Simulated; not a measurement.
**Molecular dynamics, with input and output: SnH4ClOF (part 1 of 3)**

The run: molecular dynamics of SnH4ClOF. Method and program: RHF/def2-SVP.

It belongs to a series of runs on one base structure; here: dynamics from the highest image of the converged band. Figures and captions count atoms from 1; the log counts them from 0 in places.

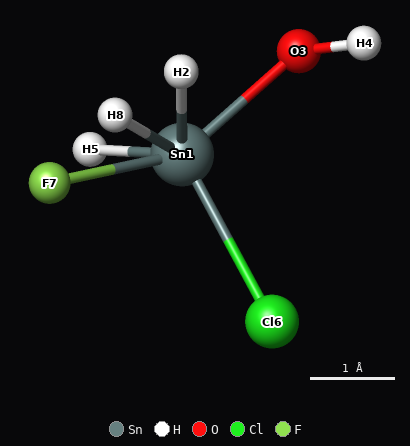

*The starting structure (ball-and-stick view, seen at a tilt; atoms are numbered from 1 in the order of the input). Sticks mark near contacts.*

**Input file**
```yaml
crystal:
  periodic: [false, false, false]
  atoms:
    - { symbol: Sn, position_ang: [-0.316024, -0.00748, -0.189183] }
    - { symbol: H, position_ang: [0.139944, -0.513443, 1.684905] }
    - { symbol: O, position_ang: [1.605968, -0.025308, -0.518882] }
    - { symbol: H, position_ang: [2.11324, -0.79778, -0.319416] }
    - { symbol: H, position_ang: [-0.811313, 1.477858, -0.790541] }
    - { symbol: Cl, position_ang: [-1.141256, -1.957762, -1.150159] }
    - { symbol: F, position_ang: [-1.83864, 0.068603, 1.341818] }
    - { symbol: H, position_ang: [-0.786217, -0.304488, 1.805059] }
basis:
  gaussian: { orbitals: def2-SVP }
hamiltonian:
  xc: hf
md:
  timestep: 0.5
  n_steps: 200
  ensemble: nve
  temperature: 300.0
  initial_velocities: maxwell_boltzmann
  seed: 6676
```

Machine: 1 thread of Intel Xeon @ 2.90GHz (Ice Lake), 32 GiB of memory available, shared host.

Command:
```bash
dft run input.yaml --threads 1 --pin off --max-ram 2048MiB --backend cpu --events-out ev --progress --plain --runs-dir out
```

**What the program printed**
```
Engine: dft, x86_64-unknown-linux-gnu
Functional definition: HF
  exchange = exact_x
  correlation = 0
1035 factors; integrals over basis functions are off by at most 4.6e-4 eV
mean field evaluation 1: about -23102.5240 eV, gradient 4.5e1 eV
mean field evaluation 2: about -23102.6394 eV, gradient 4.5e1 eV
mean field evaluation 4: about -23106.7082 eV, gradient 2.4e0 eV
mean field evaluation 8: about -23106.7458 eV, gradient 7.9e-2 eV
mean field -23106.74580006 eV, -849.1572458375 hartree, gradient 3.7e-5 eV, S^2 0.000000; 0 other end points of the search recorded, 0 dependent functions left out
the calculation of the forces begins
reference -23106.74580006 eV, -849.1572458375 hartree; 30, 30 occupied and 62, 62 virtual orbitals, 1035 factors
md step     0: t =     0.00 fs  T =   300.0 K  F+E_penalty+E_count = -23106.74580006 eV  E_kin = 0.232668 eV  conserved = -23106.51313207 eV  (37 SCF iters)
these checks for a lower state are left out or cut short: starts, cluster_reference, orbital_swaps, neighbouring_geometries, increment
1035 factors; integrals over basis functions are off by at most 3.8e-4 eV
mean field evaluation 16: about -23106.7413 eV, gradient 1.2e-3 eV
mean field -23106.74129542 eV, -849.1570802950 hartree, gradient 8.4e-6 eV, S^2 0.000000; 0 other end points of the search recorded, 0 dependent functions left out
the calculation of the forces begins
reference -23106.74129542 eV, -849.1570802950 hartree; 30, 30 occupied and 62, 62 virtual orbitals, 1035 factors
md step     1: t =     0.50 fs  T =   294.3 K  F+E_penalty+E_count = -23106.74129542 eV  E_kin = 0.228221 eV  conserved = -23106.51307478 eV  (40 SCF iters)
[... from here on the SCF iterations and repeated set-up lines of each step are left out, up to the last step ...]
md step     2: t =     1.00 fs  T =   279.0 K  F+E_penalty+E_count = -23106.72930578 eV  E_kin = 0.216406 eV  conserved = -23106.51289967 eV  (40 SCF iters)
md step     3: t =     1.50 fs  T =   257.8 K  F+E_penalty+E_count = -23106.71262358 eV  E_kin = 0.199945 eV  conserved = -23106.51267819 eV  (40 SCF iters)
md step     4: t =     2.00 fs  T =   235.1 K  F+E_penalty+E_count = -23106.69478324 eV  E_kin = 0.182303 eV  conserved = -23106.51248009 eV  (40 SCF iters)
md step     5: t =     2.50 fs  T =   214.8 K  F+E_penalty+E_count = -23106.67895921 eV  E_kin = 0.166609 eV  conserved = -23106.51234982 eV  (40 SCF iters)
md step     6: t =     3.00 fs  T =   199.8 K  F+E_penalty+E_count = -23106.66726192 eV  E_kin = 0.154966 eV  conserved = -23106.51229569 eV  (40 SCF iters)
md step     7: t =     3.50 fs  T =   191.3 K  F+E_penalty+E_count = -23106.66061623 eV  E_kin = 0.148327 eV  conserved = -23106.51228942 eV  (40 SCF iters)
md step     8: t =     4.00 fs  T =   189.4 K  F+E_penalty+E_count = -23106.65921003 eV  E_kin = 0.146929 eV  conserved = -23106.51228152 eV  (39 SCF iters)
md step     9: t =     4.50 fs  T =   194.7 K  F+E_penalty+E_count = -23106.66326181 eV  E_kin = 0.151031 eV  conserved = -23106.51223106 eV  (39 SCF iters)
md step    10: t =     5.00 fs  T =   208.2 K  F+E_penalty+E_count = -23106.67362595 eV  E_kin = 0.161485 eV  conserved = -23106.51214126 eV  (38 SCF iters)
md step    11: t =     5.50 fs  T =   231.6 K  F+E_penalty+E_count = -23106.69170948 eV  E_kin = 0.179638 eV  conserved = -23106.51207110 eV  (38 SCF iters)
md step    12: t =     6.00 fs  T =   266.2 K  F+E_penalty+E_count = -23106.71856592 eV  E_kin = 0.206469 eV  conserved = -23106.51209676 eV  (38 SCF iters)
md step    13: t =     6.50 fs  T =   311.4 K  F+E_penalty+E_count = -23106.75375696 eV  E_kin = 0.241512 eV  conserved = -23106.51224497 eV  (38 SCF iters)
md step    14: t =     7.00 fs  T =   364.3 K  F+E_penalty+E_count = -23106.79496922 eV  E_kin = 0.282510 eV  conserved = -23106.51245936 eV  (38 SCF iters)
md step    15: t =     7.50 fs  T =   420.6 K  F+E_penalty+E_count = -23106.83887127 eV  E_kin = 0.326234 eV  conserved = -23106.51263749 eV  (38 SCF iters)
md step    16: t =     8.00 fs  T =   477.0 K  F+E_penalty+E_count = -23106.88266305 eV  E_kin = 0.369959 eV  conserved = -23106.51270434 eV  (38 SCF iters)
md step    17: t =     8.50 fs  T =   532.0 K  F+E_penalty+E_count = -23106.92523545 eV  E_kin = 0.412579 eV  conserved = -23106.51265627 eV  (38 SCF iters)
md step    18: t =     9.00 fs  T =   586.3 K  F+E_penalty+E_count = -23106.96726077 eV  E_kin = 0.454709 eV  conserved = -23106.51255179 eV  (38 SCF iters)
md step    19: t =     9.50 fs  T =   641.9 K  F+E_penalty+E_count = -23107.01032025 eV  E_kin = 0.497850 eV  conserved = -23106.51247063 eV  (63 SCF iters)
md step    20: t =    10.00 fs  T =   700.4 K  F+E_penalty+E_count = -23107.05567211 eV  E_kin = 0.543199 eV  conserved = -23106.51247295 eV  (39 SCF iters)
md step    21: t =    10.50 fs  T =   761.7 K  F+E_penalty+E_count = -23107.10330712 eV  E_kin = 0.590735 eV  conserved = -23106.51257192 eV  (39 SCF iters)
md step    22: t =    11.00 fs  T =   823.9 K  F+E_penalty+E_count = -23107.15173455 eV  E_kin = 0.639010 eV  conserved = -23106.51272504 eV  (39 SCF iters)
md step    23: t =    11.50 fs  T =   884.2 K  F+E_penalty+E_count = -23107.19863341 eV  E_kin = 0.685784 eV  conserved = -23106.51284963 eV  (40 SCF iters)
md step    24: t =    12.00 fs  T =   940.3 K  F+E_penalty+E_count = -23107.24211780 eV  E_kin = 0.729253 eV  conserved = -23106.51286505 eV  (39 SCF iters)
md step    25: t =    12.50 fs  T =   991.8 K  F+E_penalty+E_count = -23107.28195332 eV  E_kin = 0.769205 eV  conserved = -23106.51274803 eV  (39 SCF iters)
md step    26: t =    13.00 fs  T =  1040.9 K  F+E_penalty+E_count = -23107.31988187 eV  E_kin = 0.807315 eV  conserved = -23106.51256651 eV  (39 SCF iters)
md step    27: t =    13.50 fs  T =  1091.0 K  F+E_penalty+E_count = -23107.35859941 eV  E_kin = 0.846157 eV  conserved = -23106.51244265 eV  (39 SCF iters)
md step    28: t =    14.00 fs  T =  1144.3 K  F+E_penalty+E_count = -23107.39992436 eV  E_kin = 0.887459 eV  conserved = -23106.51246488 eV  (40 SCF iters)
md step    29: t =    14.50 fs  T =  1200.3 K  F+E_penalty+E_count = -23107.44348182 eV  E_kin = 0.930867 eV  conserved = -23106.51261529 eV  (40 SCF iters)
md step    30: t =    15.00 fs  T =  1256.1 K  F+E_penalty+E_count = -23107.48696314 eV  E_kin = 0.974178 eV  conserved = -23106.51278544 eV  (39 SCF iters)
md step    31: t =    15.50 fs  T =  1308.6 K  F+E_penalty+E_count = -23107.52774204 eV  E_kin = 1.014879 eV  conserved = -23106.51286326 eV  (39 SCF iters)
md step    32: t =    16.00 fs  T =  1356.1 K  F+E_penalty+E_count = -23107.56456874 eV  E_kin = 1.051759 eV  conserved = -23106.51281007 eV  (39 SCF iters)
md step    33: t =    16.50 fs  T =  1399.6 K  F+E_penalty+E_count = -23107.59817543 eV  E_kin = 1.085502 eV  conserved = -23106.51267348 eV  (40 SCF iters)
md step    34: t =    17.00 fs  T =  1441.6 K  F+E_penalty+E_count = -23107.63058323 eV  E_kin = 1.118042 eV  conserved = -23106.51254149 eV  (39 SCF iters)
md step    35: t =    17.50 fs  T =  1484.4 K  F+E_penalty+E_count = -23107.66377469 eV  E_kin = 1.151277 eV  conserved = -23106.51249760 eV  (40 SCF iters)
md step    36: t =    18.00 fs  T =  1529.2 K  F+E_penalty+E_count = -23107.69852144 eV  E_kin = 1.185980 eV  conserved = -23106.51254168 eV  (40 SCF iters)
md step    37: t =    18.50 fs  T =  1574.9 K  F+E_penalty+E_count = -23107.73410202 eV  E_kin = 1.221452 eV  conserved = -23106.51265013 eV  (40 SCF iters)
md step    38: t =    19.00 fs  T =  1619.5 K  F+E_penalty+E_count = -23107.76878773 eV  E_kin = 1.256032 eV  conserved = -23106.51275593 eV  (41 SCF iters)
md step    39: t =    19.50 fs  T =  1660.9 K  F+E_penalty+E_count = -23107.80090129 eV  E_kin = 1.288105 eV  conserved = -23106.51279664 eV  (41 SCF iters)
md step    40: t =    20.00 fs  T =  1698.2 K  F+E_penalty+E_count = -23107.82977203 eV  E_kin = 1.317018 eV  conserved = -23106.51275370 eV  (39 SCF iters)
md step    41: t =    20.50 fs  T =  1732.1 K  F+E_penalty+E_count = -23107.85602458 eV  E_kin = 1.343364 eV  conserved = -23106.51266049 eV  (39 SCF iters)
md step    42: t =    21.00 fs  T =  1764.5 K  F+E_penalty+E_count = -23107.88106210 eV  E_kin = 1.368483 eV  conserved = -23106.51257935 eV  (40 SCF iters)
md step    43: t =    21.50 fs  T =  1796.8 K  F+E_penalty+E_count = -23107.90610292 eV  E_kin = 1.393539 eV  conserved = -23106.51256386 eV  (40 SCF iters)
md step    44: t =    22.00 fs  T =  1829.3 K  F+E_penalty+E_count = -23107.93135786 eV  E_kin = 1.418729 eV  conserved = -23106.51262847 eV  (40 SCF iters)
md step    45: t =    22.50 fs  T =  1860.7 K  F+E_penalty+E_count = -23107.95581921 eV  E_kin = 1.443081 eV  conserved = -23106.51273799 eV  (40 SCF iters)
md step    46: t =    23.00 fs  T =  1888.9 K  F+E_penalty+E_count = -23107.97779999 eV  E_kin = 1.464969 eV  conserved = -23106.51283132 eV  (41 SCF iters)
md step    47: t =    23.50 fs  T =  1912.2 K  F+E_penalty+E_count = -23107.99587189 eV  E_kin = 1.483023 eV  conserved = -23106.51284938 eV  (40 SCF iters)
md step    48: t =    24.00 fs  T =  1930.0 K  F+E_penalty+E_count = -23108.00963232 eV  E_kin = 1.496821 eV  conserved = -23106.51281131 eV  (41 SCF iters)
md step    49: t =    24.50 fs  T =  1943.0 K  F+E_penalty+E_count = -23108.01966603 eV  E_kin = 1.506918 eV  conserved = -23106.51274761 eV  (40 SCF iters)
md step    50: t =    25.00 fs  T =  1952.5 K  F+E_penalty+E_count = -23108.02698659 eV  E_kin = 1.514282 eV  conserved = -23106.51270425 eV  (41 SCF iters)
md step    51: t =    25.50 fs  T =  1959.4 K  F+E_penalty+E_count = -23108.03231299 eV  E_kin = 1.519608 eV  conserved = -23106.51270473 eV  (44 SCF iters)
md step    52: t =    26.00 fs  T =  1963.7 K  F+E_penalty+E_count = -23108.03570949 eV  E_kin = 1.522971 eV  conserved = -23106.51273867 eV  (41 SCF iters)
md step    53: t =    26.50 fs  T =  1964.9 K  F+E_penalty+E_count = -23108.03671579 eV  E_kin = 1.523933 eV  conserved = -23106.51278298 eV  (42 SCF iters)
md step    54: t =    27.00 fs  T =  1962.3 K  F+E_penalty+E_count = -23108.03469750 eV  E_kin = 1.521877 eV  conserved = -23106.51282066 eV  (42 SCF iters)
md step    55: t =    27.50 fs  T =  1955.0 K  F+E_penalty+E_count = -23108.02909217 eV  E_kin = 1.516240 eV  conserved = -23106.51285189 eV  (42 SCF iters)
md step    56: t =    28.00 fs  T =  1942.6 K  F+E_penalty+E_count = -23108.01945923 eV  E_kin = 1.506590 eV  conserved = -23106.51286913 eV  (43 SCF iters)
md step    57: t =    28.50 fs  T =  1924.7 K  F+E_penalty+E_count = -23108.00560751 eV  E_kin = 1.492757 eV  conserved = -23106.51285033 eV  (42 SCF iters)
md step    58: t =    29.00 fs  T =  1902.0 K  F+E_penalty+E_count = -23107.98790688 eV  E_kin = 1.475123 eV  conserved = -23106.51278342 eV  (42 SCF iters)
md step    59: t =    29.50 fs  T =  1875.7 K  F+E_penalty+E_count = -23107.96743632 eV  E_kin = 1.454740 eV  conserved = -23106.51269604 eV  (41 SCF iters)
md step    60: t =    30.00 fs  T =  1847.6 K  F+E_penalty+E_count = -23107.94556760 eV  E_kin = 1.432928 eV  conserved = -23106.51263933 eV  (42 SCF iters)
md step    61: t =    30.50 fs  T =  1818.8 K  F+E_penalty+E_count = -23107.92322096 eV  E_kin = 1.410583 eV  conserved = -23106.51263833 eV  (42 SCF iters)
md step    62: t =    31.00 fs  T =  1789.5 K  F+E_penalty+E_count = -23107.90049917 eV  E_kin = 1.387832 eV  conserved = -23106.51266728 eV  (43 SCF iters)
md step    63: t =    31.50 fs  T =  1759.2 K  F+E_penalty+E_count = -23107.87704178 eV  E_kin = 1.364362 eV  conserved = -23106.51267979 eV  (42 SCF iters)
md step    64: t =    32.00 fs  T =  1727.9 K  F+E_penalty+E_count = -23107.85271314 eV  E_kin = 1.340067 eV  conserved = -23106.51264657 eV  (42 SCF iters)
md step    65: t =    32.50 fs  T =  1696.2 K  F+E_penalty+E_count = -23107.82806623 eV  E_kin = 1.315500 eV  conserved = -23106.51256635 eV  (41 SCF iters)
md step    66: t =    33.00 fs  T =  1665.8 K  F+E_penalty+E_count = -23107.80439343 eV  E_kin = 1.291941 eV  conserved = -23106.51245291 eV  (42 SCF iters)
md step    67: t =    33.50 fs  T =  1639.1 K  F+E_penalty+E_count = -23107.78351784 eV  E_kin = 1.271190 eV  conserved = -23106.51232777 eV  (41 SCF iters)
md step    68: t =    34.00 fs  T =  1618.5 K  F+E_penalty+E_count = -23107.76743914 eV  E_kin = 1.255216 eV  conserved = -23106.51222338 eV  (41 SCF iters)
md step    69: t =    34.50 fs  T =  1606.1 K  F+E_penalty+E_count = -23107.75779351 eV  E_kin = 1.245610 eV  conserved = -23106.51218348 eV  (41 SCF iters)
md step    70: t =    35.00 fs  T =  1602.6 K  F+E_penalty+E_count = -23107.75518263 eV  E_kin = 1.242949 eV  conserved = -23106.51223406 eV  (41 SCF iters)
md step    71: t =    35.50 fs  T =  1607.2 K  F+E_penalty+E_count = -23107.75881768 eV  E_kin = 1.246474 eV  conserved = -23106.51234412 eV  (41 SCF iters)
md step    72: t =    36.00 fs  T =  1617.7 K  F+E_penalty+E_count = -23107.76702810 eV  E_kin = 1.254600 eV  conserved = -23106.51242796 eV  (41 SCF iters)
md step    73: t =    36.50 fs  T =  1632.6 K  F+E_penalty+E_count = -23107.77855514 eV  E_kin = 1.266145 eV  conserved = -23106.51241029 eV  (64 SCF iters)
md step    74: t =    37.00 fs  T =  1652.2 K  F+E_penalty+E_count = -23107.79366355 eV  E_kin = 1.281366 eV  conserved = -23106.51229789 eV  (41 SCF iters)
md step    75: t =    37.50 fs  T =  1678.6 K  F+E_penalty+E_count = -23107.81402738 eV  E_kin = 1.301844 eV  conserved = -23106.51218365 eV  (41 SCF iters)
md step    76: t =    38.00 fs  T =  1713.8 K  F+E_penalty+E_count = -23107.84134839 eV  E_kin = 1.329178 eV  conserved = -23106.51217016 eV  (41 SCF iters)
md step    77: t =    38.50 fs  T =  1758.1 K  F+E_penalty+E_count = -23107.87580962 eV  E_kin = 1.363519 eV  conserved = -23106.51229035 eV  (41 SCF iters)
md step    78: t =    39.00 fs  T =  1809.1 K  F+E_penalty+E_count = -23107.91556953 eV  E_kin = 1.403083 eV  conserved = -23106.51248666 eV  (41 SCF iters)
md step    79: t =    39.50 fs  T =  1863.1 K  F+E_penalty+E_count = -23107.95758890 eV  E_kin = 1.444923 eV  conserved = -23106.51266578 eV  (42 SCF iters)
md step    80: t =    40.00 fs  T =  1916.4 K  F+E_penalty+E_count = -23107.99906505 eV  E_kin = 1.486311 eV  conserved = -23106.51275447 eV  (41 SCF iters)
md step    81: t =    40.50 fs  T =  1967.4 K  F+E_penalty+E_count = -23108.03858111 eV  E_kin = 1.525849 eV  conserved = -23106.51273197 eV  (42 SCF iters)
md step    82: t =    41.00 fs  T =  2016.4 K  F+E_penalty+E_count = -23108.07645181 eV  E_kin = 1.563819 eV  conserved = -23106.51263267 eV  (41 SCF iters)
md step    83: t =    41.50 fs  T =  2065.1 K  F+E_penalty+E_count = -23108.11417842 eV  E_kin = 1.601644 eV  conserved = -23106.51253470 eV  (41 SCF iters)
md step    84: t =    42.00 fs  T =  2115.5 K  F+E_penalty+E_count = -23108.15321396 eV  E_kin = 1.640688 eV  conserved = -23106.51252621 eV  (40 SCF iters)
md step    85: t =    42.50 fs  T =  2167.4 K  F+E_penalty+E_count = -23108.19360712 eV  E_kin = 1.680959 eV  conserved = -23106.51264839 eV  (41 SCF iters)
md step    86: t =    43.00 fs  T =  2218.5 K  F+E_penalty+E_count = -23108.23339692 eV  E_kin = 1.720543 eV  conserved = -23106.51285435 eV  (40 SCF iters)
md step    87: t =    43.50 fs  T =  2264.6 K  F+E_penalty+E_count = -23108.26935174 eV  E_kin = 1.756322 eV  conserved = -23106.51302961 eV  (40 SCF iters)
md step    88: t =    44.00 fs  T =  2302.4 K  F+E_penalty+E_count = -23108.29872025 eV  E_kin = 1.785651 eV  conserved = -23106.51306888 eV  (41 SCF iters)
md step    89: t =    44.50 fs  T =  2331.1 K  F+E_penalty+E_count = -23108.32083562 eV  E_kin = 1.807885 eV  conserved = -23106.51295031 eV  (40 SCF iters)
md step    90: t =    45.00 fs  T =  2352.7 K  F+E_penalty+E_count = -23108.33744059 eV  E_kin = 1.824685 eV  conserved = -23106.51275530 eV  (41 SCF iters)
md step    91: t =    45.50 fs  T =  2371.0 K  F+E_penalty+E_count = -23108.35144425 eV  E_kin = 1.838828 eV  conserved = -23106.51261604 eV  (42 SCF iters)
md step    92: t =    46.00 fs  T =  2388.3 K  F+E_penalty+E_count = -23108.36490740 eV  E_kin = 1.852282 eV  conserved = -23106.51262540 eV  (41 SCF iters)
md step    93: t =    46.50 fs  T =  2404.5 K  F+E_penalty+E_count = -23108.37763440 eV  E_kin = 1.864863 eV  conserved = -23106.51277097 eV  (41 SCF iters)
md step    94: t =    47.00 fs  T =  2416.8 K  F+E_penalty+E_count = -23108.38735459 eV  E_kin = 1.874408 eV  conserved = -23106.51294698 eV  (40 SCF iters)
md step    95: t =    47.50 fs  T =  2421.9 K  F+E_penalty+E_count = -23108.39132366 eV  E_kin = 1.878294 eV  conserved = -23106.51302949 eV  (40 SCF iters)
md step    96: t =    48.00 fs  T =  2417.9 K  F+E_penalty+E_count = -23108.38821727 eV  E_kin = 1.875260 eV  conserved = -23106.51295757 eV  (40 SCF iters)
md step    97: t =    48.50 fs  T =  2406.4 K  F+E_penalty+E_count = -23108.37909391 eV  E_kin = 1.866329 eV  conserved = -23106.51276441 eV  (40 SCF iters)
md step    98: t =    49.00 fs  T =  2390.9 K  F+E_penalty+E_count = -23108.36688275 eV  E_kin = 1.854325 eV  conserved = -23106.51255816 eV  (40 SCF iters)
md step    99: t =    49.50 fs  T =  2375.4 K  F+E_penalty+E_count = -23108.35472837 eV  E_kin = 1.842273 eV  conserved = -23106.51245529 eV  (40 SCF iters)
md step   100: t =    50.00 fs  T =  2361.8 K  F+E_penalty+E_count = -23108.34422926 eV  E_kin = 1.831732 eV  conserved = -23106.51249755 eV  (41 SCF iters)
md step   101: t =    50.50 fs  T =  2349.4 K  F+E_penalty+E_count = -23108.33472840 eV  E_kin = 1.822088 eV  conserved = -23106.51264040 eV  (41 SCF iters)
md step   102: t =    51.00 fs  T =  2335.4 K  F+E_penalty+E_count = -23108.32401236 eV  E_kin = 1.811231 eV  conserved = -23106.51278139 eV  (38 SCF iters)
md step   103: t =    51.50 fs  T =  2317.1 K  F+E_penalty+E_count = -23108.30988671 eV  E_kin = 1.797061 eV  conserved = -23106.51282585 eV  (39 SCF iters)
md step   104: t =    52.00 fs  T =  2293.7 K  F+E_penalty+E_count = -23108.29162524 eV  E_kin = 1.778881 eV  conserved = -23106.51274387 eV  (39 SCF iters)
md step   105: t =    52.50 fs  T =  2266.7 K  F+E_penalty+E_count = -23108.27049891 eV  E_kin = 1.757928 eV  conserved = -23106.51257075 eV  (61 SCF iters)
md step   106: t =    53.00 fs  T =  2239.4 K  F+E_penalty+E_count = -23108.24917617 eV  E_kin = 1.736773 eV  conserved = -23106.51240273 eV  (39 SCF iters)
```

The run behind this (8 atoms in its input) needed 7.2 min on one thread of Intel Xeon Platinum 8375C (Ice Lake). The machine was shared, and the program was a development build.
